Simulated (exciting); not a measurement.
# Core excitons at the F K edge of CsMgF3, part 2 of 3

Aim: the F K absorption edge of CsMgF3 with the electron–hole interaction treated explicitly, and what each term of the kernel does.

exciting sodium; X-ray absorption, core-level Bethe-Salpeter equation, exchange and statically screened direct term, Tamm-Dancoff, all-electron LAPW+lo LDA.

So far. Step 3 (A richer basis for the empty states): Against the first ground state the total energy moves by -8 meV an atom and the gap by -0.01 eV.

### Step 4. Screening, kernels and BSE for F atom 3

The absorber has 2 Mg at 2.13 Å (linear, site symmetry 4/mmm).

input.xml reads:

```
<input>
  <title>CsMgF3</title>
  <structure speciespath="." autormt="false" epslat="1.0e-5">
    <crystal>
      <basevect>8.0356956264 0.0000000000 0.0000000000</basevect>
      <basevect>0.0000000000 8.0356956264 0.0000000000</basevect>
      <basevect>0.0000000000 0.0000000000 8.0356956264</basevect>
    </crystal>
    <species speciesfile="Cs.xml" rmt="2.464">
      <atom coord="0.0000000000 0.0000000000 0.0000000000"/>
    </species>
    <species speciesfile="Mg.xml" rmt="2.240">
      <atom coord="0.5000000000 0.5000000000 0.5000000000"/>
    </species>
    <species speciesfile="F.xml" rmt="1.657">
      <atom coord="0.5000000000 0.5000000000 0.0000000000"/>
      <atom coord="0.5000000000 0.0000000000 0.5000000000"/>
      <atom coord="0.0000000000 0.5000000000 0.5000000000"/>
    </species>
  </structure>
  <groundstate do="skip" xctype="LDA_PW" ngridk="4 4 4" rgkmax="7" gmaxvr="14" nempty="8" swidth="0.001" maxscl="100" epsengy="1e-5"/>
  <xs xstype="BSE" ngridk="4 4 4" ngridq="4 4 4" vkloff="0.097 0.273 0.493" rgkmax="7" nempty="44" gqmax="3" lmaxapwwf="5" lmaxemat="2" broad="0.01654" tevout="true">
    <energywindow intv="23.557 25.174" points="439"/>
    <screening screentype="full" nempty="66"/>
    <BSE xas="true" xasspecies="3" xasatom="1" xasedge="K" bsetype="singlet" nstlxas="1 40"/>
    <qpointset>
      <qpoint>0 0 0</qpoint>
    </qpointset>
    <plan>
      <doonly task="xsgeneigvec"/>
      <doonly task="writepmatxs"/>
      <doonly task="scrgeneigvec"/>
      <doonly task="scrwritepmat"/>
      <doonly task="screen"/>
      <doonly task="scrcoulint"/>
      <doonly task="exccoulint"/>
    </plan>
  </xs>
</input>
```

input.xml for the last start (plan only) reads:

```
  <plan>
    <doonly task="bse"/>
  </plan>
```

Command:

```console
$ OMP_NUM_THREADS=1 mpirun -n 4 exciting
$ OMP_NUM_THREADS=4 exciting
```

Numbers of over 12 decimals in the logs are rounded to 6 here.

What it wrote:

```text
| EXCITING SODIUM started for task xsgeneigvec ( 301)                          =
One-shot GS runs for BSE calculations
One-shot GS runs for k+qmt/2 grids
Info(xsgeneigvec): Generating eigenvectors for Q-point      1
Info(xsgeneigvec): Generation of eigenvectors finished
| EXCITING SODIUM started for task writepmatxs ( 320)                          =
Info(writepmatxs): Momentum matrix elements finished
| EXCITING SODIUM started for task scrgeneigvec ( 401)                         =
One-shot GS runs for BSE calculations
One-shot GS runs for k+qmt/2 grids
Info(xsgeneigvec): Generating eigenvectors for Q-point      1
Using screening GS parameters.
Info(xsgeneigvec): Generation of eigenvectors finished
| EXCITING SODIUM started for task scrwritepmat ( 420)                         =
Info(writepmatxs): Momentum matrix elements finished
Info(scrwritepmat): Momentum matrix elements for screening finished
| EXCITING SODIUM started for task screen ( 430)                               =
Info(screenlauncher): Calculating screening for unshifted q-grid.
Info(screenlauncher): Number of q points:      10
Info(screenlauncher): lowest (partially)  unoccupied state:     26
Info(screenlauncher): highest (partially) occupied state  :     25
Info(screenlauncher): number of occupied states considered:   25
Info(screenlauncher): number of unoccupied states considered:   67
Info(screenlauncher): Starting loop over q-points
Info(screenlauncher): Screening for unshifted q-grid finished
Info(screenlauncher): Screening finished
| EXCITING SODIUM started for task scrcoulint ( 440)                           =
Info(scrcoulintlauncher): Setting up screened Coulomb interaction matrix W.
Info(scrcoulintlauncher): Using momentum transfer vectors from list :   1 to  1
Info(scrcoulintlauncher): Calculating screened Coulomb interaction matrix W
Info(scrcoulintlauncher): Momentum transfer list index: iqmt=  1
Info(scrcoulintlauncher): Momentum transfer: vqmtl=   0.000   0.000   0.000
Info(scrcoulintlauncher): Calculating RR block of W
Info(scrcoulint): Inspecting occupations...
Info(setranges_modxs): Number of non-reduced k-points:       64
Info(setranges_modxs): Number of states considered:       70
Info(setranges_modxs): Number of (partially) occupied states:        2
Info(setranges_modxs): Highest (partially) occupied states:       25
Info(setranges_modxs): Number of (partially) unoccupied states:       45
Info(setranges_modxs): Lowest (partially) unoccupied states:       26
Info(scrcoulint): Selecting transitions...
Info(select_transitions): Inspecting transitions in the  band interval:
  lowest occupied state:   1
  highest occupied state:   2
  lowest unoccupied state:  26
  highest unoccupied state:  65
  Opening gap with a scissor of:      0.000/H      0.000/eV
Info(select_transitions): Number of participating transitions:    5120
Info(scrcoulint): Size of file SCCLI will be about     0.198364 GB
Info(scrcoulint): Using q-grid
Info(scrcoulint): Number of reduced q-points:     10
Info(scrcoulint): Number of non-reduced q-points:     64
Info(scrcoulint): Calculating W(G1,G2,qr) fourier coefficients
Info(scrcoulint): Calculating W matrix elements
Info(scrcoulintlauncher): Screened coulomb interaction finished for iqmt=   1
| EXCITING SODIUM started for task exccoulint ( 441)                           =
Info(exccoulintlauncher): Setting up exchange interaction matrix V.
Info(exccoulintlauncher): Using momentum transfer vectors from list :   1 to  1
Info(exccoulintlauncher):Calculating exchange interaction matrix V
Info(exccoulintlauncher): Momentum transfer list index: iqmt=  1
Info(exccoulintlauncher): Momentum transfer: vqmtl=   0.000   0.000   0.000
Info(exccoulintlauncher): Calculating RR block of V
Info(exccoulint): Inspecting occupations...
Info(setranges_modxs): Number of non-reduced k-points:       64
Info(setranges_modxs): Number of states considered:       70
Info(setranges_modxs): Number of (partially) occupied states:        2
Info(setranges_modxs): Highest (partially) occupied states:       25
Info(setranges_modxs): Number of (partially) unoccupied states:       45
Info(setranges_modxs): Lowest (partially) unoccupied states:       26
Info(exccoulint): Selecting transitions...
Info(select_transitions): Inspecting transitions in the  band interval:
  lowest occupied state:   1
  highest occupied state:   2
  lowest unoccupied state:  26
  highest unoccupied state:  65
  Opening gap with a scissor of:      0.000/H      0.000/eV
Info(select_transitions): Number of participating transitions:    5120
Info(exccoulint): Size of file EXCLI will be about     0.198364 GB
Info(exccoulint): Generating plane wave matrix elements for momentum transfer iqmt=   1
  Timing (in seconds)	   :     619.536
Info(exccoulint): Generating V matrix elements
Info(exccoulint): Zeroing Coulomb potential at G+qmt index:  1
Info(exccoulintlauncher): Exchange interaction finished for iqmt=   1
| EXCITING SODIUM started for task bse ( 445)                                  =
Info(bselauncher): Init time:    1.112293
Info(bselauncher): Setting up and diagonalizing BSE Hamiltonian.
Info(bselauncher): Using momentum transfer vectors from list :   1 to  1
Info(bselauncher): Distributing qmt-points over   1 processes.
Info(bselauncher): BSE type: singlet
Info(bselauncher): Momentum transfer list index: iqmt=  1
Info(bselauncher): Momentum transfer: vqmtl=   0.000   0.000   0.000
Info(bse): Inspecting occupations...
Info(setranges_modxs): Number of non-reduced k-points:       64
Info(setranges_modxs): Number of states considered:       70
Info(setranges_modxs): Number of (partially) occupied states:        2
Info(setranges_modxs): Highest (partially) occupied states:       25
Info(setranges_modxs): Number of (partially) unoccupied states:       45
Info(setranges_modxs): Lowest (partially) unoccupied states:       26
Info(select_transitions): Inspecting transitions in the  band interval:
  lowest occupied state:   1
  highest occupied state:   2
  lowest unoccupied state:  26
  highest unoccupied state:  65
  Opening gap with a scissor of:      0.000/H      0.000/eV
Info(select_transitions): Number of participating transitions:    5120
Info(bse): Selecting transitions...
Info(bse):bsegap (eV):   653.383728
Info(bse): Assembling BSE matrix
  RR/RA blocks of global BSE-Hamiltonian:
  Size of the Hamiltonian:    5120
  Number of k-points:      64
  Distributing matrix to   1 processes
  Local matrix shape   5120 x  5120
Info(bse): max local RAM needed for BSE matrices ~     0.390625 GB
Info(setup_bse_block): Setting up RR part of hamiltonian
Info(setup_bse_block): Singlet spin state
Info(bse): Diagonalizing RR Hamiltonian (TDA)
Info(bse): Invoking Lapack routine ZHEEVR
      5120 eigen solutions found in the interval:
         i1=       1 i2=    5120
Info(bse): Writing excition energies and oscillator strengths to text file.
Info(makespectrum_dist): Making spectrum using formula for coupling with time reversed AR basis.
Info(makespectrum_dist): Using formalism for vanishing momentum transfer.
Info(writederived): Writing quantities derived from the macroscopic dielectric function.
Info(bselauncher): Spectrum finished for iqmt=  1
Info(bselauncher): All done for BSE type singlet
```

Elapsed: 27 min, on 4 MPI ranks of Arm Neoverse V1, shared host.

Wall time by task: xsgeneigvec 18 s, writepmatxs 9.2 s, scrgeneigvec 16 s, scrwritepmat 6.2 s, screen 4.2 min, scrcoulint 10 min, exccoulint 10 min, bse 64 s.

The F K spectrum of F atom 3 (energy from the Kohn–Sham onset, core level to the lowest empty state found on the meshes used, 653.01 eV; the ground-state mesh sets it, and the shifted mesh has its lowest transition 0.37 eV above it; Im ε scaled to the maximum of the singlet run; cut below the end of the band set):

```tsv
E (eV)	Im ε
-4.0	0.03
-3.0	0.05
-2.0	0.10
-1.0	0.47
0.0	0.70
1.0	1.00
2.0	0.49
3.0	0.50
4.0	0.35
5.0	0.22
6.0	0.20
7.0	0.19
8.0	0.16
9.0	0.19
10.0	0.15
11.0	0.10
12.0	0.07
13.0	0.07
14.0	0.16
15.0	0.20
16.0	0.20
17.0	0.18
18.0	0.12
19.0	0.11
20.0	0.17
21.0	0.17
22.0	0.18
```

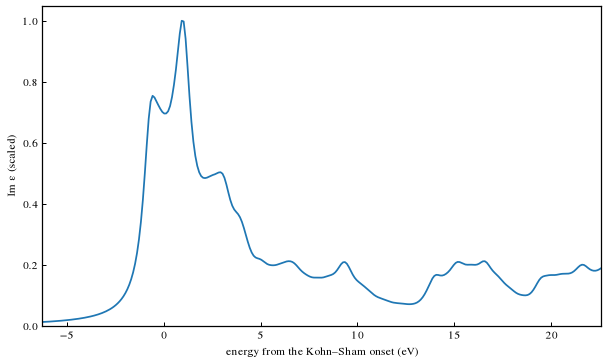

The F K edge of F atom 3.

Maxima (height): -0.6 eV (0.75), 0.9 eV (1.00), 2.9 eV (0.50), 6.4 eV (0.21), 9.4 eV (0.21), 16.6 eV (0.21) and 21.6 eV (0.20).

The Hamiltonian has 5120 rows. The lowest groups of eigenvalues and the brightest ones, on the scale above (the program counts from the shifted mesh's onset, 0.37 eV higher). Core spinors bring spin-forbidden partners, so dark means forbidden by spin or by symmetry, and the shifted mesh splits states that symmetry would keep together:

```tsv
energy (eV)	states within 10 meV	relative strength
-1.550	2	dark
-0.715	1	dark
-0.682	1	1.00
-0.353	2	0.027
-0.266	1	dark
-0.255	1	0.37
0.128	2	0.20
0.520	2	0.18
0.987	1	0.49
1.027	1	0.74
1.052	2	0.16
```

### Step 5. Independent particles

input.xml, as its differences from that of step 4:

```diff
@@ -24,3 +24,3 @@
     <screening screentype="full" nempty="66"/>
-    <BSE xas="true" xasspecies="3" xasatom="1" xasedge="K" bsetype="singlet" nstlxas="1 40"/>
+    <BSE xas="true" xasspecies="3" xasatom="1" xasedge="K" bsetype="IP" nstlxas="1 40"/>
     <qpointset>
@@ -29,9 +29,3 @@
     <plan>
-      <doonly task="xsgeneigvec"/>
-      <doonly task="writepmatxs"/>
-      <doonly task="scrgeneigvec"/>
-      <doonly task="scrwritepmat"/>
-      <doonly task="screen"/>
-      <doonly task="scrcoulint"/>
-      <doonly task="exccoulint"/>
+      <doonly task="bse"/>
     </plan>
```

Command:

```console
$ OMP_NUM_THREADS=4 exciting
```

What it wrote:

```text
| EXCITING SODIUM started for task bse ( 445)                                  =
Info(bselauncher): Init time:    1.116279
Info(bselauncher): Setting up and diagonalizing BSE Hamiltonian.
Info(bselauncher): Using momentum transfer vectors from list :   1 to  1
Info(bselauncher): Distributing qmt-points over   1 processes.
Info(bselauncher): BSE type: IP
Info(bselauncher): Momentum transfer list index: iqmt=  1
Info(bselauncher): Momentum transfer: vqmtl=   0.000   0.000   0.000
Info(bse): Inspecting occupations...
Info(setranges_modxs): Number of non-reduced k-points:       64
[...]
highest unoccupied state:  65
  Opening gap with a scissor of:      0.000/H      0.000/eV
Info(select_transitions): Number of participating transitions:    5120
Info(bse): Selecting transitions...
Info(bse):bsegap (eV):   653.383728
Info(bse): IP requested, nothing much to do
Info(bse): Writing excition energies and oscillator strengths to text file.
Info(makespectrum_dist): Making spectrum using formula for coupling with time reversed AR basis.
Info(makespectrum_dist): Using formalism for vanishing momentum transfer.
Info(writederived): Writing quantities derived from the macroscopic dielectric function.
Info(bselauncher): Spectrum finished for iqmt=  1
Info(bselauncher): All done for BSE type IP
```

It took 3 s on 4 threads.

Maxima (height): 2.5 eV (0.30), 5.3 eV (0.57), 7.9 eV (0.38), 11.5 eV (0.32) and 18.6 eV (0.28); 1 lower ones aren't listed. Against the singlet run the r.m.s. difference is 86 %. Moving the earlier curve by +4.7 eV leaves 41 %. The highest maximum lies at 5.3 eV (0.57), against 0.9 eV (1.00).

### Step 6. Exchange alone

input.xml, as its differences from that of step 5:

```diff
@@ -24,3 +24,3 @@
     <screening screentype="full" nempty="66"/>
-    <BSE xas="true" xasspecies="3" xasatom="1" xasedge="K" bsetype="IP" nstlxas="1 40"/>
+    <BSE xas="true" xasspecies="3" xasatom="1" xasedge="K" bsetype="RPA" nstlxas="1 40"/>
     <qpointset>
```

Command:

```console
$ OMP_NUM_THREADS=4 exciting
```

What it wrote:

```text
| EXCITING SODIUM started for task bse ( 445)                                  =
Info(bselauncher): Init time:    1.116281
Info(bselauncher): Setting up and diagonalizing BSE Hamiltonian.
Info(bselauncher): Using momentum transfer vectors from list :   1 to  1
Info(bselauncher): Distributing qmt-points over   1 processes.
Info(bselauncher): BSE type: RPA
Info(bselauncher): Momentum transfer list index: iqmt=  1
Info(bselauncher): Momentum transfer: vqmtl=   0.000   0.000   0.000
Info(bse): Inspecting occupations...
Info(setranges_modxs): Number of non-reduced k-points:       64
[...]
Info(setup_bse_block): Setting up RR part of hamiltonian
Info(setup_bse_block): Using RPA approximation
Info(bse): Diagonalizing RR Hamiltonian (TDA)
Info(bse): Invoking Lapack routine ZHEEVR
      5120 eigen solutions found in the interval:
         i1=       1 i2=    5120
Info(bse): Writing excition energies and oscillator strengths to text file.
Info(makespectrum_dist): Making spectrum using formula for coupling with time reversed AR basis.
Info(makespectrum_dist): Using formalism for vanishing momentum transfer.
Info(writederived): Writing quantities derived from the macroscopic dielectric function.
Info(bselauncher): Spectrum finished for iqmt=  1
Info(bselauncher): All done for BSE type RPA
```

The job ended after 66 s (4 threads).

Maxima (height): 2.5 eV (0.29), 5.4 eV (0.56), 7.9 eV (0.38), 11.5 eV (0.32) and 18.7 eV (0.28); 1 lower ones aren't listed. The spectrum differs from the independent-particle run by 2 % r.m.s.

### Step 7. Another input

In this try the input is made faulty on purpose, to show what that does.

input.xml, as its differences from that of step 6:

```diff
@@ -21,6 +21,6 @@
   <groundstate do="skip" xctype="LDA_PW" ngridk="4 4 4" rgkmax="7" gmaxvr="14" nempty="8" swidth="0.001" maxscl="100" epsengy="1e-5"/>
-  <xs xstype="BSE" ngridk="4 4 4" ngridq="4 4 4" vkloff="0.097 0.273 0.493" rgkmax="7" nempty="44" gqmax="3" lmaxapwwf="5" lmaxemat="2" broad="0.01654" tevout="true">
+  <xs xstype="BSE" ngridk="4 4 4" ngridq="4 4 4" vkloff="0.097 0.273 0.493" rgkmax="7" nempty="44" gqmax="0.6" lmaxapwwf="5" lmaxemat="2" broad="0.01654" tevout="true">
     <energywindow intv="23.557 25.174" points="439"/>
     <screening screentype="full" nempty="66"/>
-    <BSE xas="true" xasspecies="3" xasatom="1" xasedge="K" bsetype="RPA" nstlxas="1 40"/>
+    <BSE xas="true" xasspecies="3" xasatom="1" xasedge="K" bsetype="singlet" nstlxas="1 40"/>
     <qpointset>
@@ -29,3 +29,6 @@
     <plan>
-      <doonly task="bse"/>
+      <doonly task="xsgeneigvec"/>
+      <doonly task="screen"/>
+      <doonly task="scrcoulint"/>
+      <doonly task="exccoulint"/>
     </plan>
```

Command:

```console
$ OMP_NUM_THREADS=1 mpirun -n 4 exciting
```

What it wrote:

```text
| EXCITING SODIUM started for task xsgeneigvec ( 301)                          =
One-shot GS runs for BSE calculations
One-shot GS runs for k+qmt/2 grids
Info(xsgeneigvec): Generating eigenvectors for Q-point      1
Info(xsgeneigvec): Generation of eigenvectors finished
| EXCITING SODIUM started for task screen ( 430)                               =
Info(screenlauncher): Calculating screening for unshifted q-grid.
Info(screenlauncher): Number of q points:      10
Info(screenlauncher): lowest (partially)  unoccupied state:     26
Info(screenlauncher): highest (partially) occupied state  :     25
Info(screenlauncher): number of occupied states considered:   25
Info(screenlauncher): number of unoccupied states considered:   67
Info(screenlauncher): Starting loop over q-points
malloc(): unsorted double linked list corrupted
Program received signal SIGABRT: Process abort signal.
signal 6 (Aborted).
```

Run time: 50 s. Hardware: 4 MPI ranks.

The run ended with an error.

What this input changed: cutoff of the kernels (bohr⁻¹) from 3 to 0.6.

### Step 8. Ground state with other settings

In this try the input is made faulty on purpose, to show what that does.

input.xml reads:

```
<input>
  <title>CsMgF3</title>
  <structure speciespath="." autormt="false" epslat="1.0e-5">
    <crystal>
      <basevect>8.0356956264 0.0000000000 0.0000000000</basevect>
      <basevect>0.0000000000 8.0356956264 0.0000000000</basevect>
      <basevect>0.0000000000 0.0000000000 8.0356956264</basevect>
    </crystal>
    <species speciesfile="Cs.xml" rmt="2.464">
      <atom coord="0.0000000000 0.0000000000 0.0000000000"/>
    </species>
    <species speciesfile="Mg.xml" rmt="2.240">
      <atom coord="0.5000000000 0.5000000000 0.5000000000"/>
    </species>
    <species speciesfile="F.xml" rmt="1.657">
      <atom coord="0.5000000000 0.5000000000 0.0000000000"/>
      <atom coord="0.5000000000 0.0000000000 0.5000000000"/>
      <atom coord="0.0000000000 0.5000000000 0.5000000000"/>
    </species>
  </structure>
  <groundstate do="fromscratch" xctype="LDA_PW" ngridk="4 4 4" rgkmax="3.5" gmaxvr="14" nempty="8" swidth="0.001" maxscl="100" epsengy="1e-5"/>
</input>
```

SPECIES.xml, added lines reads:

```
<lo l="L">  <!-- L = 0, 1, 2, and 3 from Cs on -->
  <wf matchingOrder="0" trialEnergy="0.1500" searchE="false"/>
  <wf matchingOrder="1" trialEnergy="0.1500" searchE="false"/>
  <wf matchingOrder="0" trialEnergy="0.9000" searchE="false"/>
</lo>
```

Command:

```console
$ OMP_NUM_THREADS=1 mpirun -n 4 exciting
```

What it wrote:

```text
EXCITING SODIUM started
********************************************************************************
* Ground-state run starting from atomic densities                              *
********************************************************************************
+ Starting initialization                                                      +
[... lattice and species ...]
 Spin treatment                             :    spin-unpolarised
 Number of Bravais lattice symmetries       :      48
[...]
+ Self-consistent loop stopped                                                 +
 STATE.OUT is written
********************************************************************************
* Groundstate module stopped                                                   *
********************************************************************************
 Total time spent (seconds)                 :        26.16
- CAUTION! Warnings have been written in file WARNING.OUT !                    -
| EXCITING SODIUM stopped                                                      =
[key lines of the parts left out:]
Total energy                               :     -8281.07996784
Fermi energy                               :         0.11072419
```

The job ended after 27 s (4 MPI ranks).

Against the second ground state the total energy moves by 5818 meV an atom and the gap by -0.48 eV.

(Continued in part 3 of 3.)

[Banner, clock and machine lines of the logs are left out without a mark of their own.]

[Logs are printed without paths, hosts, clocks, repeated set-up lines and the standing remarks that a program may print on its own settings, such as how far it seeks lower states.]

[Hosts, paths, dates, database ids (printed as entryN), source tags and the programs' standing remarks are cut or masked in the printed files.]
